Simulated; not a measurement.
**What a change does: single-point calculation on C$_{5}$H$_{12}$OZn**

System: C$_{5}$H$_{12}$OZn.
Method of the first run: RKS PBE-QIDH (frozen core with 3s3p of Cu, Zn)/def2-TZVPP.

The geometry comes from this level: PBE0-D4/def2-TZVP. Text and figures count atoms from 1; the logs count them from 0 in places.

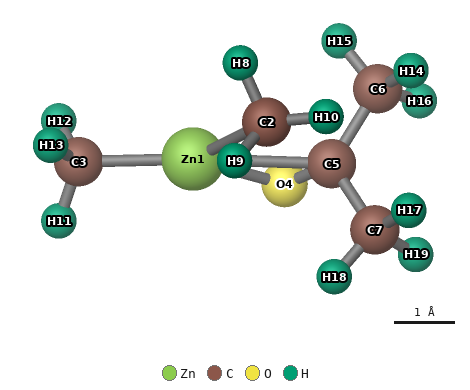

**Figure 1.** The structure (ball-and-stick view, seen at a tilt; atoms are numbered from 1 in the order of the input). Sticks mark near contacts. Bond lengths as drawn: C–C 1.51 Å, C–H 1.09 to 1.10 Å, C–O 1.30 Å, C–Zn 1.95 to 2.35 Å and O–Zn 1.94 Å.

### Input file, the first run
```yaml
crystal:
  periodic: [false, false, false]
  atoms:
    - {symbol: Zn, position_ang: [-0.926753, 0.293540, -1.033018]}
    - {symbol: C, position_ang: [-0.301442, -1.335399, 0.231798]}
    - {symbol: C, position_ang: [-2.285946, 0.341419, -2.425548]}
    - {symbol: O, position_ang: [0.349469, 1.505989, -0.209254]}
    - {symbol: C, position_ang: [0.775657, 0.558411, 0.563890]}
    - {symbol: C, position_ang: [0.421354, 0.681495, 2.021940]}
    - {symbol: C, position_ang: [2.151019, 0.025016, 0.261151]}
    - {symbol: H, position_ang: [-1.312793, -1.492120, 0.628315]}
    - {symbol: H, position_ang: [-0.156811, -1.989501, -0.638361]}
    - {symbol: H, position_ang: [0.388541, -1.685260, 0.993406]}
    - {symbol: H, position_ang: [-1.854573, 0.697286, -3.363847]}
    - {symbol: H, position_ang: [-3.091647, 1.024112, -2.145886]}
    - {symbol: H, position_ang: [-2.713790, -0.648917, -2.592781]}
    - {symbol: H, position_ang: [0.701633, -0.192857, 2.608179]}
    - {symbol: H, position_ang: [-0.641129, 0.887537, 2.148109]}
    - {symbol: H, position_ang: [0.974247, 1.548588, 2.401520]}
    - {symbol: H, position_ang: [2.422631, -0.836575, 0.870177]}
    - {symbol: H, position_ang: [2.248456, -0.222842, -0.795530]}
    - {symbol: H, position_ang: [2.851877, 0.840080, 0.475739]}
basis:
  gaussian: {orbitals: def2-TZVPP}
hamiltonian: {xc: {name: PBE-QIDH}}
correlation: {frozen_orbitals: {C: 1, H: 0, O: 1, Zn: 9}}
```

Command:
```bash
dft run in.yaml --threads 5 --pin off --events-out ev --progress --plain --max-ram 66560MiB --backend cuda --devices 0, --max-vram 37GiB
```

Hardware: 5 CPU threads, shared host.

### Output (the first run)
```
Functional definition: PBE-QIDH
  parameter a = 3^(-1/3)
  parameter c = 1/3
  exchange = (1 - a)*pbe_x + a*exact_x
  correlation = (1 - c)*pbe_c + c*(mp2_os + mp2_ss)
2502 factors; integrals over basis functions are off by at most 1.1e-3 eV
mean field evaluation 1: about -55800.5796 eV, gradient 6.4e1 eV
mean field evaluation 2: about -55800.9210 eV, gradient 6.4e1 eV
mean field evaluation 4: about -55809.3740 eV, gradient 1.2e1 eV
mean field evaluation 8: about -55809.5205 eV, gradient 9.5e-1 eV
mean field evaluation 16: about -55809.5217 eV, gradient 4.8e-4 eV
mean field -55809.52173123 eV, -2050.9620945701 hartree, gradient 2.6e-6 eV, S^2 0.000000; 0 other end points of the search recorded, 0 dependent functions left out
15 core orbitals not correlated: weight in the atoms' cores, before any rotation towards them, 1.000 or more for the frozen orbitals, at most 0.000 for the correlated occupied ones
reference -55809.52174817 eV, -2050.9620951928 hartree; 25, 25 occupied and 378, 378 virtual orbitals, 2502 factors
second order -50.15860937 eV of doubles, -0.00000000 eV of singles
Total energy: -55826.24128463 eV, -2051.5765268247 hartree
```

The input of the second run differs as follows (lines with − go, lines with + come):
```diff
-hamiltonian: {xc: {name: PBE-QIDH}}
+hamiltonian: {xc: {name: B2PLYP}}
```

How does the second run compare with the first run?

The total energies belong to different methods, so their difference says nothing on which is more stable or more accurate. The functional changes from PBE-QIDH to B2PLYP.

### Output (the second run)
```
Functional definition: B2PLYP
  parameter a = 0.53
  parameter c = 0.27
  exchange = (1 - a)*b88_x + a*exact_x
  correlation = (1 - c)*lyp_c + c*(mp2_os + mp2_ss)
2502 factors; integrals over basis functions are off by at most 1.1e-3 eV
mean field evaluation 1: about -55808.2916 eV, gradient 7.8e1 eV
mean field evaluation 2: about -55808.5550 eV, gradient 7.8e1 eV
mean field evaluation 4: about -55820.5868 eV, gradient 1.7e1 eV
mean field evaluation 8: about -55820.8455 eV, gradient 1.0e0 eV
mean field evaluation 16: about -55820.8471 eV, gradient 5.7e-4 eV
mean field -55820.84710351 eV, -2051.3782943250 hartree, gradient 3.5e-6 eV, S^2 0.000000; 0 other end points of the search recorded, 0 dependent functions left out
15 core orbitals not correlated: weight in the atoms' cores, before any rotation towards them, 1.000 or more for the frozen orbitals, at most 0.000 for the correlated occupied ones
reference -55820.84732917 eV, -2051.3783026179 hartree; 25, 25 occupied and 378, 378 virtual orbitals, 2502 factors
second order -53.89475950 eV of doubles, -0.00000000 eV of singles
Total energy: -55835.39891424 eV, -2051.9130635056 hartree
```

### The two runs side by side

```csv
quantity,the first run,the second run
outcome,converged,converged
total energy (hartree),−2051.576527,−2051.913064
basis functions,418,418
wall time (shared host),13 s,15 s
```

Hardware used for the timed runs behind this: one NVIDIA H100 GPU, with 5 threads of AMD EPYC 7R13. The machines and some GPUs were shared, and the program was a development build.
